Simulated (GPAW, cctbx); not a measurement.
## NaCuS2: deformation density and structure factors from DFT

Aim: compute the bonding part of the density of NaCuS2, find which reflections carry it, and see how it biases an ordinary refinement.

The start was made by putting kin elements into a known structure type; the compound need not exist, or be stable, in this form. All numbers below are calculated.

## Step 1: Find the equilibrium geometry

The density hangs on the geometry, so cell and atoms are relaxed first, with the symmetry held. The cutoff is set higher than for the density because stress converges slowly with plane waves.

Settings: GPAW 26.7.0, PBE, 570 eV, 4×3×4 k-points (along the axes of the calculation cell), Fermi–Dirac width 0.05 eV, BFGS to 0.03 eV/Å.

```text
cell
1.0
     4.154000000    0.000000000    0.000000000
     0.000000000    0.000000000   -6.263000000
    -2.077000000    6.436000000    0.000000000
Cu S Na
2 4 2
Direct
0.995500000 0.250000000 0.991000000
0.004500000 0.750000000 0.009000000
0.113400000 0.010000000 0.226800000
0.886600000 0.990000000 0.773200000
0.113400000 0.490000000 0.226800000
0.886600000 0.510000000 0.773200000
0.717300000 0.250000000 0.434600000
0.282700000 0.750000000 0.565400000
```

```console
$ OMP_NUM_THREADS=1 mpirun -n 4 gpaw python run.py > gpaw.log
```

```text
BFGS:    0      -29.355320        1.598449
BFGS:    1      -29.444945        1.402158
BFGS:    2      -29.644101        0.685078
BFGS:    3      -29.675034        0.504847
...
BFGS:   22      -30.054589        0.061598
BFGS:   23      -30.057165        0.043554
BFGS:   24      -30.058448        0.016122
cell  4.7030 6.6065 6.7497  90.00 110.39 90.00
volume 196.576 A^3, largest force 0.014 eV/A, largest stress 0.11 GPa
```

The cell moved far, while the k-mesh and basis were chosen for the start, so the final shape may be somewhat biased.

After 24 steps the volume has changed by +17.4 % and the energy by -0.703 eV; the largest stress left is 0.11 GPa. It took 12 min on 4 cores of Arm Neoverse V2 (shared host), peak memory 1.6 GiB.

Relaxed structure: Cmcm (no. 63), a = 4.7030 Å, b = 12.6536 Å, c = 6.6065 Å, α = 90.00°, β = 90.00°, γ = 90.00°.

| atom | mult. | x | y | z |
| --- | --- | --- | --- | --- |
| Cu1 | 4 | 0 | 0.9969 | 3/4 |
| S1 | 8 | 1/2 | 0.6169 | 0.9949 |
| Na1 | 4 | 0 | 0.6831 | 3/4 |

## Step 2: Density and charge transfer

X-rays see the whole electron density, so the PAW density is rebuilt with its core regions. Subtracting spherical free atoms from the same code cancels the cores and leaves the deformation density Δρ, the part due to bonding.

Settings: PBE, 450 eV, 4×3×4 k-points (along the axes of the calculation cell), Fermi–Dirac width 0.05 eV; primitive cell of 8 atoms.

```console
$ OMP_NUM_THREADS=1 mpirun -n 4 gpaw python run.py > gpaw.log
```

```text
|iter:   1|       0s |  -37.180723 | +0.20 |       |
|iter:   2|       2s |  -32.842283 | -0.70 | -0.91 |
|iter:   3|       4s |  -30.125989 | -0.76 | -1.05 |
...
|iter:   9|      17s |  -29.943088c| -6.32 | -3.81 |
|iter:  10|      19s |  -29.943088c| -7.11 | -4.19c|
|iter:  11|      21s |  -29.943088c| -7.90c| -4.51c|
```

```text
gpts.py:43: UserWarning: Initial realspace grid (24,35,35) inconsistent with symmetries.
gpts.py:43: UserWarning: Initial realspace grid (24,35,35) inconsistent with symmetries.
gpts.py:43: UserWarning: Initial realspace grid (24,35,35) inconsistent with symmetries.
gpts.py:43: UserWarning: Initial realspace grid (24,35,35) inconsistent with symmetries.
gpts.py:70: UserWarning: Using symmetrized grid: (35,35,35).
gpts.py:70: UserWarning: Using symmetrized grid: (35,35,35).
gpts.py:70: UserWarning: Using symmetrized grid: (35,35,35).
gpts.py:70: UserWarning: Using symmetrized grid: (35,35,35).
grid (70, 70, 70)  electrons 144.000  moved by bonding 1.765 e
deformation density beyond 0.5 A of the nuclei: max 0.136, min -0.655 e/A^3
atom        x       y       z   Voronoi charge  moment
Cu1    0.9969  0.2500  0.9938      0.243       0.00
Cu2    0.0031  0.7500  0.0062      0.243       0.00
S 3    0.1169  0.0051  0.2338     -0.241       0.00
S 4    0.8831  0.9949  0.7662     -0.241       0.00
S 5    0.1169  0.4949  0.2338     -0.241       0.00
S 6    0.8831  0.5051  0.7662     -0.241       0.00
Na7    0.6831  0.2500  0.3662      0.240       0.00
Na8    0.3169  0.7500  0.6338      0.240       0.00
mean inner potential of superposed free atoms 10.070 V
total magnetic moment 0.000 muB
```

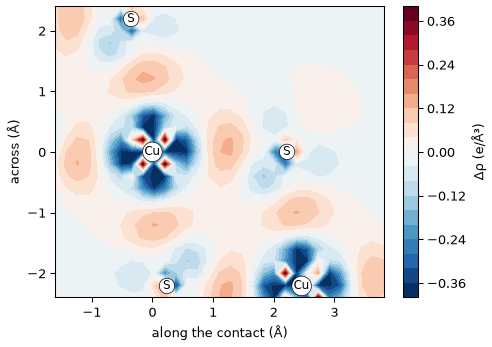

Deformation density in a plane through the shortest contact of the Cu atom at the origin; red gains electrons, blue loses them.

S gains most (-0.24 e) and Cu loses most (+0.24 e); S is the most electronegative element, but the order of the others doesn't follow electronegativity. Such charges fall far short of formal ones, since overlapping free atoms already put density on their neighbours. Along the shortest contact from the Cu atom at the map's origin, Cu–S at 2.22 Å, Δρ is +0.12 e/Å³ at the midpoint and highest, +0.13, 1.21 Å from Cu (points within 0.5 Å of a nucleus left out): a bond charge, the mark of covalency. At the midpoints of other shortest contacts it is +0.01 (S–S, 2.96 Å), +0.02 (S–Na, 2.98 Å), +0.01 (Cu–Cu, 3.30 Å) and 0.00 (Cu–Na, 3.33 Å) e/Å³. Point values carry grid noise of about 0.01 e/Å³. The run needed 11 iterations, 30 s.

## Step 3: From the density to structure factors

The Fourier components of Δρ, added to those of the free atoms, give the static X-ray structure factors; the Mott–Bethe relation turns them into the Fourier components V of the potential that fast electrons feel.

```text
static structure factors of the conventional cell: F in electrons, V (Mott-Bethe) in volts
   h  k  l      d  |F| table  |F| free   |F| DFT   change   |V| free  |V| DFT  change %
   0  2  0  6.3268    95.922    95.811    95.709   -0.102     1.763    1.811      2.7
   0  2  1  4.5694    28.033    28.067    28.171    0.105     1.049    1.023     -2.4
   1  1  0  4.4084   172.657   172.451   173.049    0.598     4.661    4.526     -2.9
   1  1  1  3.6669    33.402    33.400    33.248   -0.152     0.982    1.006      2.4
   0  0  2  3.3032    37.156    36.654    34.154   -2.500     0.559    0.241    -56.9
   0  4  0  3.1634     0.543     1.055     3.450    2.395     1.575    1.295    -17.7
   1  3  0  3.1400    75.697    75.173    74.149   -1.024     0.789    0.907     14.9
   0  2  2  2.9282    65.350    64.917    64.435   -0.482     0.865    0.913      5.6
   0  4  1  2.8532    41.455    41.333    41.260   -0.073     1.000    1.007      0.7
   1  3  1  2.8360     7.335     7.341     7.469    0.128     0.248    0.236     -4.8
   1  1  2  2.6435    14.286    13.669    12.722   -0.946     0.852    0.774     -9.1
   2  0  0  2.3515   211.199   210.592   209.048   -1.544     4.990    5.090      2.0
   0  4  2  2.2847   170.628   170.167   169.898   -0.269     4.000    4.016      0.4
   1  3  2  2.2759   171.878   171.190   170.842   -0.348     3.746    3.767      0.6
```

The largest X-ray change is -2.50 e on 002, 6.8 % of |F|. For electrons V goes as (Z − F)/g², so a change of F counts against Z − F, which is small at low angle and wherever the atoms' terms cancel: |V| of 002 moves by -56.9 % (0.56 to 0.24 V) against -6.8 % in |F|. These compare absolute values; so weak a component may also change sign. The last three rows still change by up to 1.54 e; the table stops while the angles are still low. The tabulated Hartree–Fock atoms differ from the free DFT atoms by up to 0.69 e, so the choice of reference atom matters too.

## Step 4: Which functional?

The same geometry is run with other functionals, to see whether the bonding signal is larger than the spread between approximations. Free atoms are LDA for LDA and PBE otherwise. Any other changed setting is in the row's label.

| run | ΔF 002 (e) | ΔF 040 (e) | ΔF 200 (e) | q(S) (e) | moved (e) | time |
| --- | --- | --- | --- | --- | --- | --- |
| PBE | -2.500 | +2.395 | -1.544 | -0.241 | 1.765 | 30 s |
| LDA | -2.316 | +2.209 | -1.511 | -0.220 | 1.658 | 29 s |
| revPBE | -2.583 | +2.482 | -1.553 | -0.255 | 1.849 | 30 s |

At the base's settings ΔF(002) spans -2.583 to -2.316 e, a spread of 11 % of the PBE value; over the three listed reflections the spread is at most 11 %, so sign and size hold across the functionals. Times are from shared hosts.

## Step 5: Refining ordinary atoms against data with bonding

Routine crystallography fits spherical atoms. To see the bias, intensities are simulated from tabulated atoms plus the DFT change ΔF, so that bonding alone can misfit (6500 reflections of the full sphere, merged to the counts below, to 0.5 Å, 1.5 % proportional noise plus counting noise, assumed isotropic U as listed, Δρ smeared by the mean U) and refined with cctbx over different ranges.

```
                    range  data      R1  GooF  U Cu1 (true 0.0071)  U S1 (true 0.0087)  U Na1 (true 0.0096)  largest shift (Å)  Δρ max, min (e/Å³)
                 all data   942  0.0089  1.18               0.0070              0.0086               0.0094             0.0001         0.28, -0.64
 low resolution, d > 0.84   214  0.0074  1.53               0.0068              0.0083               0.0092             0.0004         0.17, -0.17
     high order, d < 0.75   645  0.0103  1.05               0.0071              0.0087               0.0095             0.0002         0.20, -0.39
occupancies free, d > 0.7   364  0.0070  1.25               0.0068              0.0087               0.0097             0.0004         0.27, -0.22
```

With all data GooF is 1.18, diluted by the many high-angle data; the misfit shows at low resolution; the top residual peak lies 0.32 Å from Cu and 2.21 Å from S. U of S1 is off by -5 % at low resolution and by +0 % from high-order data, where mostly the cores scatter (GooF 1.05). With Cu1 held at 1 and the scale free, the other occupancies refine to S1 1.007(0.001) and Na1 1.009(0.002), on sites that are all full: they absorb part of the misfit, and only ratios to the fixed site mean anything.

## Step 6: Answer

Bonding moves 1.76 e in the primitive cell of NaCuS2 and changes the structure factors of the conventional cell in the table above by at most 2.50 e (002, 6.8 %), and among reflections above 2 % of the strongest by up to 6.9 % (112). The shortest bond, Cu–S, has Δρ = +0.12 e/Å³ at its midpoint, a covalent bond charge. At the base's settings ΔF(002) spans -2.583 to -2.316 e, a spread of 11 % of the PBE value; over the three listed reflections the spread is at most 11 %, so sign and size hold across the functionals. With all data GooF is 1.18, diluted by the many high-angle data. Limits: static density, frozen cores, no spin–orbit coupling; no Hubbard U on Cu.

[Outputs are excerpts: Python notices, other lines and further rows are left out; steps that failed or that the build refused (PBEsol, TPSS) are not shown.]

[Logs are printed without paths, hosts, clocks, repeated set-up lines and the standing remarks that a program may print on its own settings, such as how far it seeks lower states.]
